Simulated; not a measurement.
Nudged elastic band of C2H8OSi (part 2 of 2)

The same run, continued: C2H8OSi; RKS PBE-D4/def2-SVP. It belongs to a series of runs on one base structure; here: band between the two ends.

Geometry of the input (Å):
```
Si -0.7472  -0.0289  0.7848
C  0.8685  -0.8767  1.2542
O  -1.0016  -0.0166  -0.8816
C  -0.1874  0.7139  -1.7731
H  0.8582  0.3263  -1.8139
H  -1.9208  -0.7737  1.3488
H  -0.7380  1.3904  1.3083
H  1.7474  -0.3423  0.8391
H  0.8897  -1.9209  0.8816
H  0.9817  -0.9026  2.3581
H  -0.1359  1.7978  -1.5115
H  -0.6144  0.6333  -2.7945
```

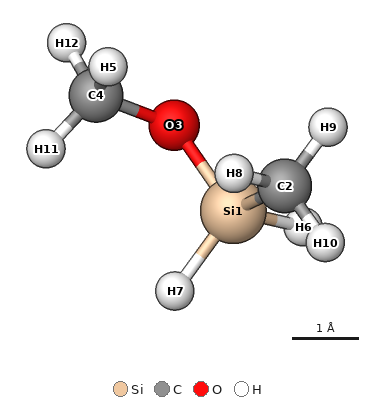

Figure 1. The starting structure (ball-and-stick view, seen at a tilt; atoms are numbered from 1 in the order of the input).

```
Total energy: -12111.16266571 eV, -445.0770187240 hartree
Atom 0 at    -0.919050     0.195126     0.406275 Å, force     0.010765    -0.004127    -0.016358 eV/Å
Atom 1 at     1.029164    -0.796597     0.786682 Å, force     0.020288     0.003725     0.011565 eV/Å
Atom 2 at    -1.672314     0.198492    -1.089451 Å, force     0.005070     0.004810     0.007862 eV/Å
Atom 3 at    -0.323529     0.777047    -1.406160 Å, force    -0.011476     0.005828     0.009732 eV/Å
Atom 4 at     0.648749     0.058259    -0.173987 Å, force    -0.015290    -0.007313    -0.009733 eV/Å
Atom 5 at    -1.586618    -0.883046     1.239929 Å, force    -0.001031     0.004893    -0.004704 eV/Å
Atom 6 at    -0.775617     1.444983     1.222428 Å, force    -0.002230    -0.000870    -0.004881 eV/Å
Atom 7 at     2.080195    -0.550427     0.519756 Å, force    -0.000531     0.001379     0.002081 eV/Å
Atom 8 at     0.826000    -1.851436     0.524649 Å, force    -0.003574    -0.001245    -0.000244 eV/Å
Atom 9 at     0.922184    -0.632149     1.877007 Å, force    -0.002181    -0.005061     0.001864 eV/Å
Atom 10 at    -0.389191     1.849399    -1.690447 Å, force    -0.000535     0.000822    -0.001417 eV/Å
Atom 11 at     0.160229     0.190351    -2.216583 Å, force     0.000726    -0.002841     0.004235 eV/Å
Dipole moment:     0.523445    -0.082341     0.269300 e Å
this run last wrote the band of iteration 16 to [file]
```

**The last band as extended XYZ (Å, eV, eV/Å)**
```
12
Properties=species:S:1:pos:R:3:forces:R:3 image=0 energy=-12114.89513
Si   -0.7472   -0.0289    0.7848    0.0010   0.0026  -0.0088
C     0.8685   -0.8767    1.2542   -0.0030   0.0001   0.0003
O    -1.0016   -0.0166   -0.8816    0.0004  -0.0031   0.0130
C    -0.1874    0.7139   -1.7731   -0.0030  -0.0009  -0.0046
H     0.8582    0.3263   -1.8139    0.0031  -0.0022  -0.0010
H    -1.9208   -0.7737    1.3488   -0.0017  -0.0011   0.0016
H    -0.7380    1.3904    1.3083   -0.0006  -0.0016  -0.0004
H     1.7474   -0.3423    0.8391   -0.0001   0.0013   0.0007
H     0.8897   -1.9209    0.8816    0.0013  -0.0004  -0.0008
H     0.9817   -0.9026    2.3581    0.0003  -0.0005   0.0000
H    -0.1359    1.7978   -1.5115    0.0022   0.0050   0.0009
H    -0.6144    0.6333   -2.7945   -0.0001   0.0007  -0.0008
12
Properties=species:S:1:pos:R:3:forces:R:3 image=1 energy=-12114.88010
Si   -0.7565    0.0032    0.8151    0.0017  -0.0022   0.0037
C     0.8481   -0.9142    1.1806    0.0013   0.0005   0.0113
O    -1.0496    0.0686   -0.8436    0.0079  -0.0079  -0.0037
C    -0.1762    0.7339   -1.7317    0.0011   0.0036  -0.0058
H     0.8996    0.6044   -1.4650    0.0072  -0.0020  -0.0268
H    -1.9354   -0.7223    1.3928   -0.0036   0.0021  -0.0039
H    -0.6854    1.3981    1.3952    0.0016  -0.0028   0.0036
H     1.7207   -0.4135    0.7133    0.0006   0.0017   0.0132
H     0.7999   -1.9527    0.7951    0.0029  -0.0014   0.0064
H     1.0335   -0.9570    2.2736   -0.0010  -0.0061   0.0108
H    -0.3822    1.8290   -1.7722   -0.0013   0.0036   0.0035
H    -0.3161    0.3225   -2.7532   -0.0184   0.0110  -0.0122
12
Properties=species:S:1:pos:R:3:forces:R:3 image=2 energy=-12114.71261
Si   -0.8129    0.0157    0.7671    0.0282  -0.0448   0.1012
C     0.8378   -0.8761    1.0042   -0.0430  -0.0518   0.1031
O    -1.2321    0.1326   -0.8661    0.1657  -0.0559   0.0705
C    -0.1611    0.7186   -1.5905    0.0404   0.0109  -0.0911
H     0.7859    0.6457   -1.0087    0.1498   0.1884  -0.2678
H    -1.8831   -0.7807    1.4422   -0.1218   0.0309   0.0438
H    -0.7193    1.4127    1.3358   -0.0150  -0.0430   0.0981
H     1.7239   -0.4338    0.5037   -0.1347   0.0756   0.0222
H     0.7514   -1.9285    0.6661    0.0000  -0.0312   0.0477
H     1.0494   -0.8725    2.0918    0.0597  -0.1154   0.0995
H    -0.3458    1.7943   -1.8056   -0.0483   0.0044  -0.0802
H     0.0061    0.1720   -2.5399   -0.0810   0.0318  -0.1469
12
Properties=species:S:1:pos:R:3:forces:R:3 image=3 energy=-12113.60825
Si   -0.8435    0.0591    0.6052    0.2829  -0.5950   0.7667
C     0.9017   -0.8108    0.8620   -0.4607  -0.0528   0.2768
O    -1.4616    0.1813   -0.9742    0.8322  -0.1114   0.4606
C    -0.2092    0.7170   -1.4517    0.4364  -0.1785  -0.1521
H     0.5822    0.4121   -0.6348   -0.2649   1.4436  -1.8098
H    -1.7173   -0.8719    1.3509   -0.4880  -0.0947   0.3780
H    -0.7571    1.4402    1.2127   -0.0278  -0.1157   0.0175
H     1.9140   -0.4975    0.4929   -0.6342   0.2976  -0.1079
H     0.7930   -1.8799    0.5886   -0.0335  -0.0966   0.1800
H     0.9551   -0.7153    1.9629    0.1300  -0.3625   0.3230
H    -0.2983    1.8055   -1.6781    0.2877  -0.1192   0.1302
H     0.1409    0.1603   -2.3363   -0.0602  -0.0148  -0.4630
12
Properties=species:S:1:pos:R:3:forces:R:3 image=4 energy=-12111.16263
Si   -0.9191    0.1951    0.4063    0.0108  -0.0041  -0.0164
C     1.0292   -0.7966    0.7867    0.0203   0.0037   0.0116
O    -1.6723    0.1985   -1.0895    0.0051   0.0048   0.0079
C    -0.3235    0.7770   -1.4062   -0.0115   0.0058   0.0097
H     0.6487    0.0583   -0.1740   -0.0153  -0.0073  -0.0097
H    -1.5866   -0.8830    1.2399   -0.0010   0.0049  -0.0047
H    -0.7756    1.4450    1.2224   -0.0022  -0.0009  -0.0049
H     2.0802   -0.5504    0.5198   -0.0005   0.0014   0.0021
H     0.8260   -1.8514    0.5246   -0.0036  -0.0012  -0.0002
H     0.9222   -0.6321    1.8770   -0.0022  -0.0051   0.0019
H    -0.3892    1.8494   -1.6904   -0.0005   0.0008  -0.0014
H     0.1602    0.1904   -2.2166    0.0007  -0.0028   0.0042
12
Properties=species:S:1:pos:R:3:forces:R:3 image=5 energy=-12112.47460
Si   -1.1334    0.3847    0.2674   -0.2568   0.2276  -0.1772
C     1.2797   -0.8695    0.8038    0.3093  -0.0737   0.0146
O    -1.9661    0.4871   -1.2134   -0.3413   0.3305  -0.1462
C    -0.5248    0.7957   -1.4245   -0.2637  -0.0001  -0.0281
H     0.8486   -0.1477    0.0734    0.2390  -0.2473   0.3046
H    -1.4560   -0.8786    1.0157    0.1624   0.0107  -0.2600
H    -0.9914    1.5185    1.2401   -0.2652   0.0978   0.0060
H     2.3646   -0.7508    0.6719    0.3453  -0.2262   0.1920
H     0.9362   -1.8844    0.5318    0.1424  -0.0304   0.0286
H     0.9862   -0.6362    1.8451    0.0787   0.0237  -0.0303
H    -0.3542    1.8625   -1.6864    0.0319  -0.0032  -0.0128
H     0.0109    0.1187   -2.1249   -0.1821  -0.1095   0.1088
12
Properties=species:S:1:pos:R:3:forces:R:3 image=6 energy=-12113.02273
Si   -1.3161    0.5292    0.2085   -0.0448   0.0322  -0.0062
C     1.4962   -0.9787    0.8801    0.0610  -0.0247   0.0162
O    -2.1345    0.8164   -1.2677   -0.0496   0.0779  -0.0206
C    -0.6748    0.8518   -1.4769   -0.0410   0.0163  -0.0161
H     1.1536   -0.2346    0.1376    0.0777  -0.0180   0.0188
H    -1.4895   -0.8342    0.7950   -0.0057   0.0050  -0.0591
H    -1.2883    1.6185    1.2343   -0.0835   0.0206  -0.0017
H     2.6001   -1.0015    0.8771    0.0654  -0.0566   0.0553
H     1.0892   -1.9691    0.6034    0.0485  -0.0198   0.0196
H     1.1304   -0.6990    1.8866    0.0397  -0.0086   0.0098
H    -0.2889    1.8553   -1.7505    0.0090  -0.0038  -0.0162
H    -0.2771    0.0459   -2.1272   -0.0767  -0.0206   0.0002
12
Properties=species:S:1:pos:R:3:forces:R:3 image=7 energy=-12113.10336
Si   -1.3749    0.5629    0.1129   -0.0010   0.0014  -0.0024
C     1.6590   -1.0541    1.0297    0.0058  -0.0025  -0.0018
O    -2.2599    1.1056   -1.2510   -0.0023   0.0050   0.0002
C    -0.8449    0.9180   -1.6072   -0.0050   0.0005  -0.0019
H     1.5071   -0.3120    0.2229    0.0063  -0.0005   0.0027
H    -1.6632   -0.8269    0.5814   -0.0034  -0.0015  -0.0051
H    -1.1767    1.5523    1.2171    0.0024  -0.0030   0.0002
H     2.7423   -1.1700    1.2197    0.0025  -0.0035   0.0082
H     1.2298   -2.0251    0.7202    0.0024   0.0000   0.0033
H     1.1616   -0.7086    1.9559    0.0013   0.0021   0.0024
H    -0.3156    1.8572   -1.8670   -0.0012   0.0005  -0.0015
H    -0.6643    0.1006   -2.3346   -0.0077   0.0014  -0.0042
12
Properties=species:S:1:pos:R:3:forces:R:3 image=8 energy=-12113.10842
Si   -1.2902    0.5368    0.0179   -0.0189   0.0159  -0.0257
C     1.6778   -1.1220    1.1599    0.0048  -0.0024   0.0063
O    -2.2903    1.2938   -1.1525    0.0185  -0.0135   0.0163
C    -0.9610    1.0291   -1.7207   -0.0049   0.0029   0.0193
H     1.4474   -0.6213    0.1993    0.0011  -0.0007  -0.0004
H    -1.6496   -0.8668    0.3874    0.0034   0.0029  -0.0015
H    -0.8650    1.3872    1.1722    0.0003  -0.0020  -0.0031
H     2.7486   -0.9758    1.3965   -0.0152  -0.0041  -0.0017
H     1.4593   -2.2028    1.0727    0.0024   0.0112   0.0010
H     1.0634   -0.6850    1.9702    0.0072  -0.0041  -0.0060
H    -0.3810    1.9432   -1.9615    0.0006  -0.0007   0.0004
H    -0.9592    0.2835   -2.5413    0.0006  -0.0055  -0.0048
```

**Key numbers**

```json
{"quantity": "outcome", "value": "converged"}
{"quantity": "highest image above the start", "value": "3.732 eV"}
{"quantity": "highest image above the end", "value": "1.946 eV"}
{"quantity": "hardware", "value": "2 threads of Arm Neoverse V2, 24 GiB of memory available, shared host"}
{"quantity": "wall time", "value": "2.7 min (CPU time 5.3 min)"}
{"quantity": "peak memory", "value": "0.13 GiB"}
```

**Remarks**

Whether the highest image is a saddle point, and of what order, was not checked.
